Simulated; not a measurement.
# Atoms in InGaSbAs

InGaSbAs (space group Pmm2, No. 25); a = 4.240 Å, b = 4.279 Å and c = 6.063 Å. This is the relaxed structure, by LDA.

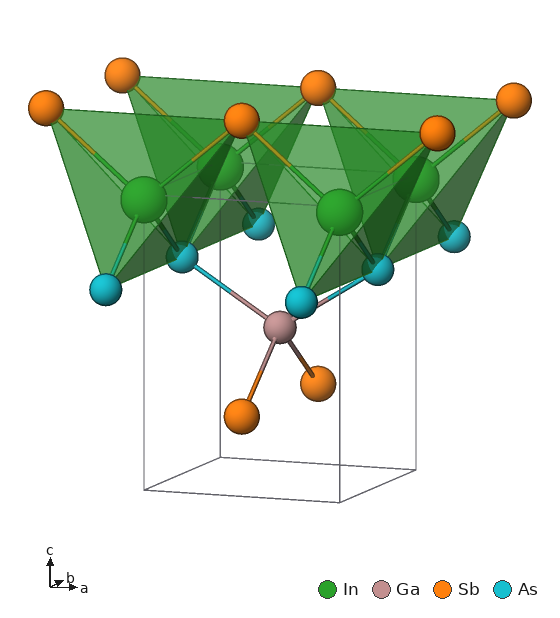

The In atoms sit inside the shaded polyhedra. Thin lines mark the conventional cell. Atoms beyond the cell are drawn where they complete the neighbours of those inside.

Each In has two Sb and two As neighbours, two at 2.62 Å and two at 2.75 Å, at the corners of a tetrahedron. Around each Ga lie two Sb and two As, at the corners of a tetrahedron, 2.50–2.61 Å away. Each Sb is bound to two Ga and two In. Each As is bound to two Ga and two In. Taken together, the bonds run through the whole crystal in three dimensions.

The conventional cell holds 1 formula unit in 110.0 Å³, which makes a density of 5.76 g/cm³. This arrangement was built for the calculation; it isn't taken from a measured crystal.

The run (cell relaxation, LDA, InGaSbAs, 4 atoms, k-mesh 8×8×5, cutoff 420 eV) took 27 s on 8 threads of Arm Neoverse V2, shared host.
